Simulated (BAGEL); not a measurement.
# CHBClFO (SMILES FC1OB1Cl) at PBE0/cc-pVDZ (density fitting with qzvpp-jkfit)

What is the energy change on altering one bond length of CHBClFO at PBE0/cc-pVDZ (density fitting with qzvpp-jkfit)? 

The calculation is run with BAGEL 1.2.2.

2 further runs of the same task are left out: 2 set aside as unsound or not needed.

**1. The molecule**

The species is CHBClFO (6 atoms), meant as a singlet with charge 0. As SMILES, `FC1OB1Cl`. The coordinates come from a PBE0-D4/def2-TZVP relaxation.

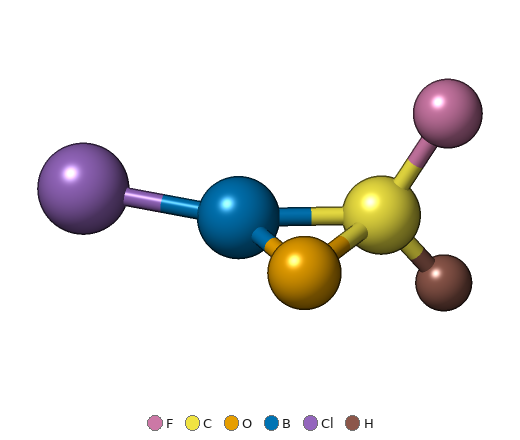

Viewed from a chosen angle; fluorine pink, carbon yellow, oxygen amber, boron blue, chlorine purple, hydrogen brown.

**2. The energy at PBE0/cc-pVDZ (density fitting with qzvpp-jkfit)**

dft.json

```json
{ "bagel" : [

{
  "title" : "molecule",
  "basis" : "cc-pvdz.json",
  "df_basis" : "qzvpp-jkfit",
  "angstrom" : "true",
  "geometry" : [
    { "atom" : "F", "xyz" : [   -0.276000,   -1.630800,    0.652800 ] },
    { "atom" : "C", "xyz" : [   -0.007100,   -0.311100,    0.617700 ] },
    { "atom" : "O", "xyz" : [    1.091300,    0.017600,   -0.302500 ] },
    { "atom" : "B", "xyz" : [   -0.111800,    0.466800,   -0.666600 ] },
    { "atom" : "Cl", "xyz" : [   -0.812000,    1.324200,   -1.969000 ] },
    { "atom" : "H", "xyz" : [    0.157700,    0.069100,    1.621300 ] }
  ]
},
{
  "title" : "ks",
  "xc_func" : "pbe0"
},
{
  "title" : "print",
  "file" : "orbitals.molden",
  "orbitals" : "true"
}

]}
```

The basis set cc-pVDZ is read from a file made from the Basis Set Exchange's data (not shown).

On the command line:

```
BAGEL_NUM_THREADS=1 BAGEL dft.json > dft.out
```

Standard output:

```text
* using 1 threads per process

  ===============================================================
  ===============================================================

  *** Geometry ***

  { "atom" : "F", "xyz" : [     -0.521564,     -3.081765,      1.233613 ] },
  { "atom" : "C", "xyz" : [     -0.013417,     -0.587894,      1.167284 ] },
  { "atom" : "O", "xyz" : [      2.062258,      0.033259,     -0.571642 ] },
  { "atom" : "B", "xyz" : [     -0.211271,      0.882124,     -1.259691 ] },
  { "atom" : "Cl", "xyz" : [     -1.534458,      2.502375,     -3.720871 ] },
  { "atom" : "H", "xyz" : [      0.298010,      0.130580,      3.063813 ] },

  Number of auxiliary basis functions:      450

  Since a DF basis is specified, we compute 2- and 3-index integrals:
    o Being stored without compression. Storage requirement is 0.022 GB

  Number of basis functions:       79
  Number of electrons      :       46

    * METHOD: MOLECULE                             0.17

  *** Kohn-Sham DFT ***

    * Removing 11457 points whose weight is below 1.00e-10
    * Grid points: 77979

  === Nuclear Repulsion ===
   190.3894835312

       - DIIS with orbital gradients will be used.

  === KS iteration (pbe0 / cc-pvdz.json) ===
      0       -676.11064324          0.10376151           0.26
      1       -662.91743084          0.22592368           0.25
      2       -645.48183918          0.19405770           0.25
      3       -617.74324925          0.24256175           0.26
      4       -697.97439508          0.02512168           0.25
      5       -698.35477994          0.01208205           0.26
      6       -698.45926995          0.00332998           0.25
      7       -698.46628854          0.00066834           0.25
      8       -698.46652009          0.00034488           0.25
      9       -698.46658016          0.00014712           0.25
     10       -698.46659202          0.00003534           0.25
     11       -698.46659270          0.00001473           0.25
     12       -698.46659277          0.00000853           0.25
     13       -698.46659281          0.00000097           0.25
     14       -698.46659281          0.00000035           0.25
     15       -698.46659281          0.00000032           0.25
     16       -698.46659281          0.00000006           0.26
     17       -698.46659281          0.00000003           0.25
     18       -698.46659281          0.00000001           0.25
     19       -698.46659281          0.00000001           0.26
    * SCF iteration converged.

    * Permanent dipole moment:
           (    0.211356,    -0.433464,    -0.271076) a.u.

    * METHOD: KS                                   5.40

    * METHOD: PRINT                                0.01

  ===============================================================
```

It took 6 s on 1 thread of Arm Neoverse V2, shared host; peak memory 0.32 GiB.

**3. The distorted shape, same level**

dft.json

```json
{ "bagel": [

{
  "title": "molecule",
  "basis": "cc-pvdz.json",
  "df_basis": "qzvpp-jkfit",
  "angstrom": "true",
  "geometry": [
    { "atom": "F", "xyz": [      -0.358404,      -1.820909,       0.150976 ] },
    { "atom": "C", "xyz": [      -0.089504,      -0.501209,       0.115876 ] },
    { "atom": "O", "xyz": [       1.008896,      -0.172509,      -0.804324 ] },
    { "atom": "B", "xyz": [      -0.194204,       0.276691,      -1.168424 ] },
    { "atom": "Cl", "xyz": [      -0.894404,       1.134091,      -2.470824 ] },
    { "atom": "H", "xyz": [       0.157700,       0.069100,       1.621300 ] }
  ]
},

{ "title": "ks", "xc_func": "pbe0" },

{ "title": "print", "file": "orbitals.molden", "orbitals": "true" }

]}
```

The basis set cc-pVDZ is read from a file made from the Basis Set Exchange's data (not shown).

On the command line:

```
BAGEL_NUM_THREADS=1 BAGEL dft.json > dft.out
```

Standard output:

```text
* using 1 threads per process

  ===============================================================
  ===============================================================

  *** Geometry ***

  { "atom" : "F", "xyz" : [     -0.677285,     -3.441019,      0.285303 ] },
  { "atom" : "C", "xyz" : [     -0.169138,     -0.947148,      0.218974 ] },
  { "atom" : "O", "xyz" : [      1.906537,     -0.325995,     -1.519952 ] },
  { "atom" : "B", "xyz" : [     -0.366992,      0.522870,     -2.208001 ] },
  { "atom" : "Cl", "xyz" : [     -1.690179,      2.143121,     -4.669181 ] },
  { "atom" : "H", "xyz" : [      0.298010,      0.130580,      3.063813 ] },

  Number of auxiliary basis functions:      450

  Since a DF basis is specified, we compute 2- and 3-index integrals:
    o Being stored without compression. Storage requirement is 0.022 GB

  Number of basis functions:       79
  Number of electrons      :       46

    * METHOD: MOLECULE                             0.17

  *** Kohn-Sham DFT ***

    * Removing 10882 points whose weight is below 1.00e-10
    * Grid points: 78554

  === Nuclear Repulsion ===
   188.2220294470

       - DIIS with orbital gradients will be used.

  === KS iteration (pbe0 / cc-pvdz.json) ===
      0       -676.31594198          0.10259400           0.26
      1       -662.69708730          0.21075133           0.25
      2       -648.88215202          0.17779755           0.25
      3       -615.16930104          0.34215999           0.25
      4       -660.07080324          0.19936748           0.25
      5       -697.19132994          0.04169448           0.24
      6       -693.91189597          0.09111617           0.25
      7       -698.20866471          0.01577166           0.25
      8       -698.32365231          0.01020955           0.25
      9       -698.39040041          0.00141679           0.25
     10       -698.39183826          0.00041698           0.25
     11       -698.39198026          0.00012803           0.25
     12       -698.39198977          0.00003549           0.25
     13       -698.39199020          0.00002389           0.25
     14       -698.39199055          0.00000507           0.24
     15       -698.39199056          0.00000145           0.25
     16       -698.39199056          0.00000087           0.25
     17       -698.39199056          0.00000025           0.25
     18       -698.39199056          0.00000013           0.24
     19       -698.39199056          0.00000006           0.25
     20       -698.39199056          0.00000002           0.24
     21       -698.39199056          0.00000001           0.24
     22       -698.39199056          0.00000000           0.24
    * SCF iteration converged.

    * Permanent dipole moment:
           (    0.223534,    -0.387735,    -0.041906) a.u.

    * METHOD: KS                                   6.04

    * METHOD: PRINT                                0.01

  ===============================================================
```

Wall time 6.6 s (1 thread of Arm Neoverse V2, shared host); peak memory 0.32 GiB.

**4. Summary of results**

Level: PBE0/cc-pVDZ (density fitting with qzvpp-jkfit).

| quantity | value |
| --- | --- |
| first shape: total energy | -698.46659 Eh |
| first shape: dipole moment | 1.41 D |
| first shape: HOMO energy | -8.20 eV |
| first shape: LUMO energy | -0.49 eV |
| first shape: HOMO–LUMO gap | 7.72 eV |
| distorted shape: total energy | -698.39199 Eh |
| distorted shape: dipole moment | 1.14 D |
| distorted shape: HOMO energy | -8.16 eV |
| distorted shape: LUMO energy | -1.07 eV |
| distorted shape: HOMO–LUMO gap | 7.10 eV |
| energy change with the C2–H6 bond stretched from 1.086 to 1.629 Å | 2.030 eV |

What this shows: With the C2–H6 bond stretched from 1.086 to 1.629 Å the energy rises by 2.03 eV (196 kJ/mol). The first shape isn't relaxed at this level, so the change isn't measured from a minimum.
